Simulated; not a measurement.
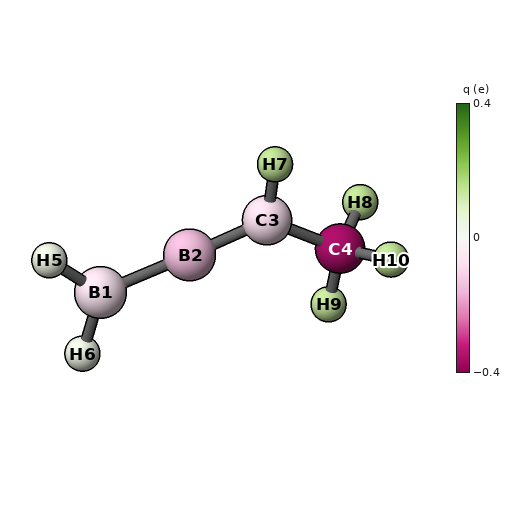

Atoms are coloured by their Mulliken charges. The geometry was computed by an optimisation with PBE0-D4/def2-TZVP. No frequency run is at hand to confirm it as a minimum. Level of theory: RKS PBE0-D4/def2-TZVP.

> Which atom carries the highest charge (most positive or least negative)?

H7, H8, H10 (0.14 e).

> And the lowest?

C4 (−0.35 e).

Give the Mulliken charges atom by atom.

| atom | value (e) |
| --- | --- |
| B1 | −0.06 |
| B2 | −0.14 |
| C3 | −0.07 |
| C4 | −0.35 |
| H5 | 0.04 |
| H6 | 0.04 |
| H7 | 0.14 |
| H8 | 0.14 |
| H9 | 0.13 |
| H10 | 0.14 |

Mulliken values depend strongly on the basis set and can even reverse the polarity of a bond.

Cost: the PBE0-D4/def2-TZVP relaxation behind this (10 atoms in its input) needed 27 s of wall time on 2 threads of Arm Neoverse V2. The host was shared, so the time is rough. The program was a development build.
